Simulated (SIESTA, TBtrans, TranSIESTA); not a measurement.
# K chain with an S atom bridging one bond: electron transport

How does K chain with an S atom bridging one bond carry current as the voltage rises? The current runs along the third cell vector; the first and last atoms are layers of the leads.

Calculated with SIESTA 5.4.2, TranSIESTA 5.4.2 and TBtrans 5.4.2; PBE, numerical atomic orbitals (DZP), PseudoDojo norm-conserving files converted to PSML; Green functions with half-infinite leads, in the first sound run; inputs show where later runs differ.

## 1. The starting structure

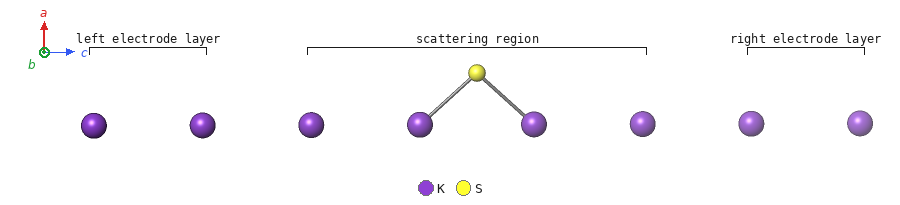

Start, viewed from the side, with the c axis across the page; potassium purple, sulfur yellow.

The cell holds 9 atoms: 8 K and 1 S. Its edges and angles: a = 9.000 Å, b = 9.000 Å, c = 33.000 Å, α = 90.0°, β = 90.0°, γ = 90.0°. Regions: left electrode layer, 2 atoms (2 K); scattering region, 5 atoms (4 K and 1 S); right electrode layer, 2 atoms (2 K). Vacuum lies along a and b. The structure's axis is c.

Coordinates:

```cif
data_structure
_symmetry_space_group_name_H-M 'P 1'
_symmetry_Int_Tables_number 1
_cell_length_a 9.0000
_cell_length_b 9.0000
_cell_length_c 33.0000
_cell_angle_alpha 90.000
_cell_angle_beta 90.000
_cell_angle_gamma 90.000
_cell_volume 2673.00
loop_
_atom_site_label
_atom_site_type_symbol
_atom_site_fract_x
_atom_site_fract_y
_atom_site_fract_z
_atom_site_occupancy
K1 K 0.50000 0.50000 0.06212 1
K2 K 0.50000 0.50000 0.18636 1
K3 K 0.50000 0.50000 0.31061 1
K4 K 0.50000 0.50000 0.43485 1
S5 S 0.71485 0.50000 0.50000 1
K6 K 0.50000 0.50000 0.56515 1
K7 K 0.50000 0.50000 0.68939 1
K8 K 0.50000 0.50000 0.81364 1
K9 K 0.50000 0.50000 0.93788 1
```

## 2. Bulk run of the lead

The half-infinite leads enter through self-energies, which come from the Hamiltonian of one bulk principal layer. This run also gives the lead's Fermi level, to which the junction is matched.

Contents of ELEC.fdf:

```
SystemLabel ELEC
NumberOfAtoms 2
NumberOfSpecies 2
%block ChemicalSpeciesLabel
  1 19 K
  2 16 S
%endblock ChemicalSpeciesLabel
LatticeConstant 1.0 Ang
%block LatticeVectors
  9.000000 0.000000 0.000000
  0.000000 9.000000 0.000000
  0.000000 0.000000 8.200000
%endblock LatticeVectors
AtomicCoordinatesFormat Ang
%block AtomicCoordinatesAndAtomicSpecies
  4.500000 4.500000 2.050000 1
  4.500000 4.500000 6.150000 1
%endblock AtomicCoordinatesAndAtomicSpecies
XC.Functional GGA
XC.Authors PBE
PAO.BasisSize DZP
PAO.EnergyShift 0.01 Ry
PAO.SplitNorm 0.15
Mesh.Cutoff 300 Ry
ElectronicTemperature 300 K
Spin non-polarized
MaxSCFIterations 200
SCF.MustConverge true
SCF.DM.Tolerance 0.0001
SCF.H.Tolerance 0.001 eV
SCF.Mixer.Method Pulay
SCF.Mixer.Weight 0.1
SCF.Mixer.History 10
WriteMullikenPop 1
%block kgrid.MonkhorstPack
  1 0 0 0.0
  0 1 0 0.0
  0 0 38 0.0
%endblock kgrid.MonkhorstPack
Diag.ParallelOverK true
TS.HS.Save true
TS.DE.Save true
```

On the command line:

```console
$ OMP_NUM_THREADS=1 mpirun -n 2 siesta ELEC.fdf > main.lead.out
```

What it wrote:

```text
[set-up: chosen lines alone; mixer, timer, moment and ruler lines and repeats of a warning are left out throughout]
                           *  WELCOME TO SIESTA  *
reinit: Reading from file ELEC.fdf
reinit: System Label: ELEC
Semicore shell(s) with  8 electrons included in the valence for K
%block PAO.Basis                 # Define Basis set
# WARNING: This information might be incomplete!
K                     4                    # Species label, number of l-shells
 n=3   0   1                         # n, l, Nzeta
   3.476
   1.000
 n=4   0   2                         # n, l, Nzeta
  10.012      7.726
   1.000      1.000
 n=3   1   1                         # n, l, Nzeta
   4.065
   1.000
 n=4   1   1                         # n, l, Nzeta
  10.012
   1.000
S                     2                    # Species label, number of l-shells
 n=3   0   2                         # n, l, Nzeta
   4.449      3.085
   1.000      1.000
 n=3   1   2 P   1                   # n, l, Nzeta, Polarization, NzetaPol
   5.501      3.851
   1.000      1.000
%endblock PAO.Basis
siesta: System type = bulk
initatomlists: Number of atoms, orbitals, and projectors:      2    18    36
redata: Spin configuration                          = none
redata: Mesh Cutoff                                 =   300.0000 Ry
redata: Max. number of SCF Iter                     =      200
Total number of electrons:    18.000000
siesta: k-grid: Number of k-points = 20
Attempting to read DM from file... Failed...
InitMesh: MESH = 96 x 96 x 90 = 829440
InitMesh: Mesh cutoff (required, used) =   300.000   314.456 Ry
[...]
iscf     Eharris(eV)        E_KS(eV)     FreeEng(eV)     dDmax    Ef(eV) dHmax(eV)
   scf:    1    -1634.157156    -1633.031569    -1633.035068  0.778918 -2.149949  1.629930
   scf:    2    -1633.053766    -1633.042741    -1633.046241  0.012377 -2.167944  1.420106
   scf:    3    -1633.107069    -1633.077777    -1633.081290  0.079554 -2.286819  0.030003
   scf:    4    -1633.077420    -1633.077652    -1633.081167  0.012947 -2.281526  0.140818
   scf:    5    -1633.078116    -1633.077904    -1633.081418  0.006148 -2.263057  0.006682
   scf:    6    -1633.077906    -1633.077905    -1633.081419  0.000256 -2.261892  0.002197
   scf:    7    -1633.077905    -1633.077905    -1633.081419  0.000091 -2.262230  0.000089
SCF Convergence by DM+H criterion
max |DM_out - DM_in|         :     0.0000914304
max |H_out - H_in|      (eV) :     0.0000894278
SCF cycle converged after 7 iterations
[...]
siesta: E_KS(eV) =            -1633.0779
[...]
Max    0.000000    constrained
[...]
siesta: Final energy (eV):
siesta:  Band Struct. =    -361.180557
siesta:       Kinetic =     559.771326
siesta:       Hartree =     898.515672
siesta:         Edftu =       0.000000
siesta:       Eso     =       0.000000
siesta:    Ext. field =       0.000000
siesta:         Exch. =    -322.120166
siesta:         Corr. =     -23.258345
siesta:     Bulk bias =       0.000000
siesta:   Exch.-corr. =    -345.378511
siesta:  Ion-electron =   -2399.981092
siesta:       Ion-ion =    -346.005300
siesta:       Ekinion =       0.000000
siesta: D3 dispersion =       0.000000
siesta:         Total =   -1633.077905
siesta:         Fermi =      -2.262230
[...]
WARNING: BASIS_ENTHALPY and BASIS_HARRIS_ENTHALPY files are deprecated. They will be removed in future releases.
[...]
Mulliken Atomic Populations:
Atom #   charge [q] valence [e]  Species
     1    -0.000000    9.000000  K
     2     0.000000    9.000000  K
--------------------
 Total     0.000000
[...]
Job completed
Job completed
```

It took 6.6 s on 2 MPI ranks of Arm Neoverse V1, shared host; peak memory 0.48 GiB.

Numbers from this step:

```
free energy                                    : -1633.0814 eV
Fermi energy                                   : -2.262 eV
orbitals                                       : 18
largest coupling past the next principal layer : 0 eV
```

SIESTA lists orbital radii in bohr. The longest on the lead's atoms, 10.01 bohr, is 5.30 Å, so two such orbitals overlap up to 10.60 Å; the nearest atoms of layers two apart are 12.30 Å apart. The projectors of the pseudopotentials let the Hamiltonian reach a little farther than the overlap.

The open system couples each principal layer to its neighbours alone. The stored Hamiltonian has no element past the next layer.

## 3. The junction at zero bias, case first run

This step: PBE, numerical atomic orbitals (DZP), PseudoDojo norm-conserving files converted to PSML; open system by non-equilibrium Green functions (TranSIESTA 5.4.2).

Now the junction itself. A periodic cycle gives a start, then the density is found from Green functions with open boundaries, summed on a complex contour that starts below the deepest valence shell.

Contents of DEV.fdf:

```
SystemLabel DEV
NumberOfAtoms 9
NumberOfSpecies 2
%block ChemicalSpeciesLabel
  1 19 K
  2 16 S
%endblock ChemicalSpeciesLabel
LatticeConstant 1.0 Ang
%block LatticeVectors
  9.000000 0.000000 0.000000
  0.000000 9.000000 0.000000
  0.000000 0.000000 33.000000
%endblock LatticeVectors
AtomicCoordinatesFormat Ang
%block AtomicCoordinatesAndAtomicSpecies
  4.500000 4.500000 2.050000 1
  4.500000 4.500000 6.150000 1
  4.500000 4.500000 10.250000 1
  4.500000 4.500000 14.350000 1
  6.433611 4.500000 16.500000 2
  4.500000 4.500000 18.650000 1
  4.500000 4.500000 22.750000 1
  4.500000 4.500000 26.850000 1
  4.500000 4.500000 30.950000 1
%endblock AtomicCoordinatesAndAtomicSpecies
XC.Functional GGA
XC.Authors PBE
PAO.BasisSize DZP
PAO.EnergyShift 0.01 Ry
PAO.SplitNorm 0.15
Mesh.Cutoff 300 Ry
ElectronicTemperature 300 K
Spin non-polarized
MaxSCFIterations 200
SCF.MustConverge true
SCF.DM.Tolerance 0.002
SCF.H.Tolerance 0.03 eV
TS.SCF.DM.Tolerance 0.0001
TS.SCF.H.Tolerance 2.205e-04 Ry
SCF.Mixer.Method Pulay
SCF.Mixer.Weight 0.1
SCF.Mixer.History 10
WriteMullikenPop 1
%block kgrid.MonkhorstPack
  1 0 0 0.0
  0 1 0 0.0
  0 0 5 0.0
%endblock kgrid.MonkhorstPack
%block TS.Elecs
  Left
  Right
%endblock TS.Elecs
%block TS.Elec.Left
  HS ELEC.TSHS
  DM-init bulk
  chemical-potential Left
  semi-inf-direction -A3
  electrode-position 1
  bulk true
  Eta 0.0001 eV
  Out-of-core true
  tbt.Out-of-core false
%endblock TS.Elec.Left
%block TS.Elec.Right
  HS ELEC.TSHS
  DM-init bulk
  chemical-potential Right
  semi-inf-direction +A3
  electrode-position end -1
  bulk true
  Eta 0.0001 eV
  Out-of-core true
  tbt.Out-of-core false
%endblock TS.Elec.Right
%block TS.ChemPots
  Left
  Right
%endblock TS.ChemPots
%block TS.ChemPot.Left
  mu V/2
  contour.eq
    begin
      C-Left
      T-Left
    end
%endblock TS.ChemPot.Left
%block TS.Contour.C-Left
  part circle
  from -60.0 eV + V/2 to -10 kT + V/2
  points 40
  method g-legendre
%endblock TS.Contour.C-Left
%block TS.Contour.T-Left
  part tail
  from prev to inf
  points 10
  method g-fermi
%endblock TS.Contour.T-Left
%block TS.ChemPot.Right
  mu -V/2
  contour.eq
    begin
      C-Right
      T-Right
    end
%endblock TS.ChemPot.Right
%block TS.Contour.C-Right
  part circle
  from -60.0 eV - V/2 to -10 kT - V/2
  points 40
  method g-legendre
%endblock TS.Contour.C-Right
%block TS.Contour.T-Right
  part tail
  from prev to inf
  points 10
  method g-fermi
%endblock TS.Contour.T-Right
TS.Elecs.Neglect.Principal true
TS.Contours.Eq.Pole 2.5 eV
%block TS.Contours.nEq
  neq
%endblock TS.Contours.nEq
%block TS.Contour.nEq.neq
  part line
  from -|V|/2 - 5 kT to |V|/2 + 5 kT
  delta 0.02 eV
  method mid-rule
%endblock TS.Contour.nEq.neq
SaveElectrostaticPotential true
DM.UseSaveDM true
SolutionMethod transiesta
TS.Voltage 0 eV
TS.SCF.dQ.Converge false
TS.Contours.nEq.Eta 0.005 eV
```

On the command line:

```console
$ OMP_NUM_THREADS=1 mpirun -n 2 siesta DEV.fdf > main.scf0.out
```

What it wrote:

```text
[set-up: chosen lines alone; mixer, timer, moment and ruler lines and repeats of a warning are left out throughout]
                           *  WELCOME TO SIESTA  *
reinit: Reading from file DEV.fdf
reinit: System Label: DEV
Semicore shell(s) with  8 electrons included in the valence for K
# WARNING: This information might be incomplete!
siesta: System type = bulk
initatomlists: Number of atoms, orbitals, and projectors:      9    85   162
redata: Spin configuration                          = none
redata: Mesh Cutoff                                 =   300.0000 Ry
redata: Max. number of SCF Iter                     =      200
Total number of electrons:    78.000000
siesta: k-grid: Number of k-points = 3
ts: Voltage                                         =    0.0000 Volts
ts: Electronic temperature                          =  300.000000 K
ts: Solution method                                 =    BTD
ts:           >> Electrodes <<
ts: >> Left
ts:   Semi-infinite direction for electrode         = negative wrt. E3
ts:   Chemical shift                                =    0.000000 eV
ts:   Electronic temperature                        =  300.000000 K
ts:   Bulk H, S in electrode region                 =    T
ts: >> Right
ts:   Semi-infinite direction for electrode         = positive wrt. E3
ts:   Chemical shift                                =    0.000000 eV
ts:   Electronic temperature                        =  300.000000 K
ts:   Bulk H, S in electrode region                 =    T
ts:            >> Residual contour <<
ts:    Number of poles                              =   16
ts:          >> Equilibrium contour <<
 Left principal cell is perfect!
 Right principal cell is perfect!
Attempting to read DM, EDM from TSDE file... Failed...
Attempting to read DM from file... Failed...
transiesta: Initialization run using siesta
InitMesh: MESH = 96 x 96 x 360 = 3317760
InitMesh: Mesh cutoff (required, used) =   300.000   314.456 Ry
[...]
iscf     Eharris(eV)        E_KS(eV)     FreeEng(eV)     dDmax    Ef(eV) dHmax(eV)
   scf:    1    -6812.599842    -6824.365106    -6824.370889  0.820675 -2.315392 21.858319
   scf:    2    -6827.270083    -6827.638493    -6827.640715  0.260312 -2.015014  8.470892
   scf:    3    -6830.543191    -6829.552511    -6829.554846  0.174696 -2.258014  9.990438
   scf:    4    -6511.767354    -6732.528306    -6732.532775  2.374995 -1.548224 68.658403
   scf:    5    -6656.284374    -6695.798872    -6695.799796  0.413065 -1.380362 80.532043
   scf:    6    -6806.275420    -6755.132737    -6755.139971  0.711896 -1.638021 60.419544
   scf:    7    -6807.986777    -6783.126054    -6783.134819  0.635648 -1.770580 48.191648
   scf:    8    -6804.127125    -6829.151200    -6829.152559  2.202740 -2.406459 11.746220
   scf:    9    -6830.828417    -6830.026014    -6830.027494  0.052555 -2.423931  9.524750
   scf:   10    -6832.565420    -6831.535788    -6831.538424  0.133429 -2.393493  4.257365
   scf:   11    -6831.401669    -6831.470121    -6831.472670  0.012202 -2.398366  4.629372
   scf:   12    -6832.243071    -6831.957337    -6831.978324  0.123325 -2.379055  1.835590
   scf:   13    -6828.130340    -6830.883529    -6830.943342  0.516777 -2.307057  7.069030
   scf:   14    -6830.313599    -6831.758392    -6831.761744  0.649268 -2.407462  3.394663
   scf:   15    -6769.709189    -6812.380620    -6812.381549  2.274149 -2.081803 29.588118
   scf:   16    -6807.517132    -6809.986359    -6809.987025  0.122323 -2.051256 31.611267
   scf:   17    -6815.221923    -6812.651064    -6812.652336  0.118839 -2.081951 29.367260
   scf:   18    -6822.917361    -6817.994861    -6818.037877  0.329454 -2.197470 24.939561
   scf:   19    -6828.180760    -6823.411777    -6823.475418  0.377112 -2.236002 19.462864
   scf:   20    -6831.737368    -6828.001043    -6828.071601  0.470211 -2.263403 13.299893
   scf:   21    -6832.441167    -6830.521960    -6830.584636  0.393725 -2.284588  8.139250
   scf:   22    -6832.311613    -6831.562612    -6831.611559  0.275235 -2.302297  4.553321
   scf:   23    -6831.462492    -6831.513163    -6831.562989  0.011638 -2.299359  4.791008
   scf:   24    -6832.002015    -6831.781098    -6831.823038  0.112677 -2.308902  3.351269
[... further lines left out ...]
ts-q:    41.782    17.729     0.301    17.729     0.301  0.112E+00
ts-scf:    7    -8408.960540    -8408.969751    -8408.969751  0.012682 -2.336035  1.244339
ts-q:    41.773    17.729     0.301    17.729     0.301  0.104E+00
ts-scf:    8    -8408.944127    -8408.955638    -8408.955638  0.009013 -2.336035  1.097659
ts-q:    41.687    17.729     0.301    17.729     0.301  0.188E-01
ts-scf:    9    -8408.547647    -8408.764514    -8408.764514  0.082047 -2.336035  0.160248
ts-q:    41.669    17.729     0.301    17.729     0.301  0.757E-03
ts-scf:   10    -8408.667373    -8408.716917    -8408.716917  0.023074 -2.336035  0.496197
ts-q:    41.676    17.729     0.301    17.729     0.301  0.749E-02
ts-scf:   11    -8408.751862    -8408.734781    -8408.734781  0.008386 -2.336035  0.359345
ts-q:    41.696    17.729     0.301    17.729     0.301  0.279E-01
ts-scf:   12    -8408.843950    -8408.791429    -8408.791429  0.019650 -2.336035  0.068517
ts-q:    41.681    17.729     0.301    17.729     0.301  0.130E-01
ts-scf:   13    -8408.711923    -8408.751740    -8408.751740  0.015759 -2.336035  0.299802
ts-q:    41.703    17.729     0.301    17.729     0.301  0.349E-01
ts-scf:   14    -8408.861223    -8408.809194    -8408.809194  0.022936 -2.336035  0.038722
ts-q:    41.702    17.729     0.301    17.729     0.301  0.337E-01
ts-scf:   15    -8408.803559    -8408.806305    -8408.806305  0.001211 -2.336035  0.020981
ts-q:    41.701    17.729     0.301    17.729     0.301  0.321E-01
ts-scf:   16    -8408.798251    -8408.802182    -8408.802182  0.001636 -2.336035  0.003760
ts-q:    41.701    17.729     0.301    17.729     0.301  0.324E-01
ts-scf:   17    -8408.803433    -8408.802824    -8408.802824  0.000260 -2.336035  0.000125
ts-q:    41.701    17.729     0.301    17.729     0.301  0.324E-01
ts-scf:   18    -8408.802864    -8408.802844    -8408.802844  0.000009 -2.336035  0.000234
SCF Convergence by DM+H criterion
max |DM_out - DM_in|         :     0.0000086504
max |H_out - H_in|      (eV) :     0.0002337063
     Q(TS) - Q(dev)          :     0.0323944723
SCF cycle converged after 18 iterations
[...]
siesta: E_KS(eV) =            -6831.8853
[...]
Max    0.332302    constrained
[...]
Max    0.332302    constrained
[...]
transiesta: Charge distribution, target =     78.00000
Total charge                  [Q]  :     78.03239
Device                        [D]  :     41.70081
Left                          [E1] :    17.72939
Left                 / device [C1] :     0.30109
Right                         [E2] :    17.72939
Right                / device [C2] :     0.30109
Other                         [O]  :      0.27061
Excess charge                [dQ]  :  3.23945E-02
[...]
siesta: Final energy (eV):
siesta:  Band Struct. =   -1475.519487
siesta:       Kinetic =    2346.561242
siesta:       Hartree =    3930.820225
siesta:         Edftu =       0.000000
siesta:       Eso     =       0.000000
siesta:    Ext. field =       0.000000
siesta:         Exch. =   -1369.069016
siesta:         Corr. =    -100.577580
siesta:     Bulk bias =       0.000000
siesta:   Exch.-corr. =   -1469.646596
siesta:  Ion-electron =  -10326.988655
siesta:       Ion-ion =   -1312.631502
siesta:       Ekinion =       0.000000
siesta: D3 dispersion =       0.000000
siesta:         Total =   -6831.885286
ts:         E-dN  =       0.000000
ts:     Band Stru =    -750.914811
ts:       Kinetic =    1227.115399
ts:      Ion-elec =  -10784.460371
ts:         Total =   -8408.802844
siesta:         Fermi =      -2.336035
siesta: Atomic forces (eV/Ang):
siesta:      1    0.000146   -0.000000   -0.025075
siesta:      2   -0.000857    0.000000   -0.037395
siesta:      3    0.002089    0.000000    0.014172
siesta:      4    0.164724   -0.000000    0.061374
siesta:      5   -0.332302    0.000000    0.000000
siesta:      6    0.164724   -0.000000   -0.061374
siesta:      7    0.002089    0.000000   -0.014172
siesta:      8   -0.000857    0.000000    0.037395
siesta:      9    0.000146    0.000000    0.025075
siesta: ----------------------------------------
siesta:    Tot   -0.000099    0.000000    0.000000
[...]
WARNING: BASIS_ENTHALPY and BASIS_HARRIS_ENTHALPY files are deprecated. They will be removed in future releases.
[...]
Mulliken Atomic Populations:
Atom #   charge [q] valence [e]  Species
     1     0.000295    8.999705  K
     2    -0.015538    9.015538  K
     3    -0.006352    9.006352  K
     4     0.282261    8.717739  K
     5    -0.553728    6.553728  S
     6     0.282261    8.717739  K
     7    -0.006352    9.006352  K
     8    -0.015538    9.015538  K
     9     0.000295    8.999705  K
--------------------
 Total    -0.032394
dhscf: Vacuum level (max, mean) =    1.225914    0.138223 eV
[...]
Job completed
Job completed
```

Elapsed: 2.2 min, on 2 MPI ranks; peak memory 0.87 GiB.

This step gave:

| Item | Value |
| --- | --- |
| orbitals | 85 |
| excess charge of the open region | 0.0324 e |

The open region is not held to a fixed charge; it ends 0.032 electron over neutrality, which can shift levels.

[end of part 1 of 4]

[Logs are printed without paths, hosts, clocks, repeated set-up lines and the standing remarks that a program may print on its own settings, such as how far it seeks lower states.]

[Hosts, paths, dates, database ids (printed as entryN), source tags and the programs' standing remarks are cut or masked in the printed files.]

[The hand estimate by Mott's formula is printed only where it lies within 25 % of the full integral.]
